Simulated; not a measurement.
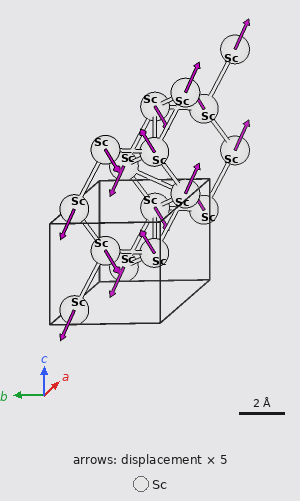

This is a relaxation of a crystal of Sc (built on the alpha-gallium_64 type). The starting structure is drawn; purple arrows show the displacements (the part carried along by the change of the cell is left out), 5 times their true length.

Style: ball-and-stick. Shown: the cell of the calculation, repeated 2 × 1 × 2 with one cell outlined, from a free direction.

Case: alpha-gallium type (Cmce, No. 64).

These are results of an electronic-structure code, DFT r2SCAN, scalar-relativistic, plane waves, PAW, not measurements. (plane-wave cutoff 500 eV; k-point mesh 12 × 12 × 10; occupations gaussian; smearing width 0.1 eV; no spin polarisation; cell and atoms relaxed; force threshold 0.01 eV/Å; at most 80 steps)

> What happened in the run?

The largest moves relative to the cell, 0.31 Å, are those of Sc atoms. The volume changes by −4.1 %, with a = b 4.909 → 6.188 Å (+26.0 %), c 4.996 → 3.450 Å (−30.9 %), γ 118.9° → 130.0°. Among the contacts that change: Sc–Sc 4.123 → 3.131 Å, Sc–Sc 3.092 → 3.607 Å, Sc–Sc 2.696 → 3.123 Å, Sc–Sc 3.027 → 3.131 Å. New bonds form: Sc–Sc (4.12 → 3.13 Å). Among the angles between lasting bonds that change: Sc–Sc–Sc 113.1° → 69.5°, Sc–Sc–Sc 106.5° → 145.2°, Sc–Sc–Sc 61.8° → 71.7°. The space group (tolerance 0.01 Å) goes from Cmce (No. 64) to Fmmm (No. 69). After 13 accepted moves (15 points after the start) the energy has fallen by 803 meV per atom. The largest force component goes from 0.26 to 0.00017 eV/Å. Pressure: 3.11 GPa at the start and 0.00 GPa at the end. The SCF was repeated twice at an unchanged geometry on a basis and grid sized afresh for the cell, which shifted the energy by 5.7 meV per atom at most. The run took roughly 30 core-minutes on a shared host.
